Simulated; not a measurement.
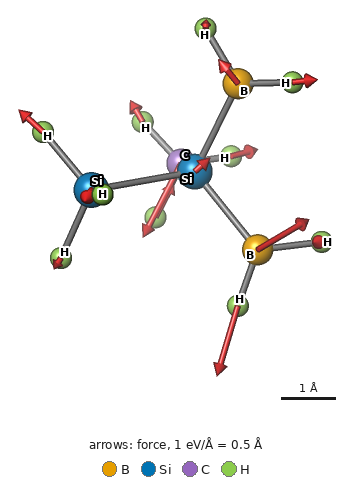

Starting geometry of CH10B2Si2 (coarse preliminary run) with the computed forces as red arrows. A ball-and-stick model, seen at a tilt.

The start comes from a force field.

Computed with RKS PBE-D4/def2-SVP.

Input file:
```yaml
crystal:
  periodic: [false, false, false]
  atoms:
    - {symbol: B, position_ang: [1.214200, 1.650800, 0.184800]}
    - {symbol: Si, position_ang: [0.132700, 0.049600, 0.155600]}
    - {symbol: B, position_ang: [-0.040000, -0.643900, 1.945900]}
    - {symbol: C, position_ang: [1.054800, -1.193600, -0.938700]}
    - {symbol: Si, position_ang: [-1.904100, 0.463200, -0.656400]}
    - {symbol: H, position_ang: [1.597800, 2.128800, 1.188300]}
    - {symbol: H, position_ang: [1.386400, 2.280100, -0.831900]}
    - {symbol: H, position_ang: [-0.770900, -1.471900, 2.151600]}
    - {symbol: H, position_ang: [0.980000, -0.669100, 2.654500]}
    - {symbol: H, position_ang: [1.061200, -0.803200, -1.943400]}
    - {symbol: H, position_ang: [0.377400, -2.141300, -0.925400]}
    - {symbol: H, position_ang: [2.015800, -1.406300, -0.524900]}
    - {symbol: H, position_ang: [-2.618800, 1.487500, 0.205700]}
    - {symbol: H, position_ang: [-1.821300, 1.009700, -1.989100]}
    - {symbol: H, position_ang: [-2.687200, -0.791200, -0.647100]}
basis:
  gaussian: {orbitals: def2-SVP}
hamiltonian: {xc: pbe, dispersion: d4}
relax: {f_tol: 0.03, max_steps: 200}
```

Launched with:
```bash
dft run in.yaml --threads 4 --pin off --events-out ev --progress --plain --max-ram 10444MiB
```

Is this structure relaxed? If not, where do the atoms go?

Answer. It isn't relaxed: the largest force vector, on C4, is 3.19 eV/Å. The final displacements have little in common with the starting forces (cosine between the two patterns −0.16). The largest move after the best rigid fit is that of H9, 2.19 Å. By element the largest moves are H 2.19 Å, B 0.98 Å, Si 0.91 Å, C 0.43 Å. Near-neighbour distances that change, for instance: B1–H14 3.788 → 1.318 Å, B1–Si5 3.441 → 2.186 Å, B3–Si5 3.387 → 2.283 Å, Si5–H14 1.443 → 1.728 Å. New bonds form: B1–H14 (3.79 → 1.32 Å). Bond angles that change, for instance: B1–Si2–Si5 111.3° → 58.6°, B3–Si2–Si5 108.8° → 63.1°, Si2–Si5–H13 110.4° → 139.6°. After 41 accepted moves (46 points after the start) the energy has fallen by 42.2 kcal/mol. Largest force component: 2.7 eV/Å at the start, 0.024 eV/Å at the end. The line search rejected the trial steps at points 15, 26, 32, 35, 38 of the run, counted from 0. The forces were under the threshold at step 39 (counted from 0), but the run went on from there. Cost: 74 s on 4 threads of Arm Neoverse V1, on a shared host.
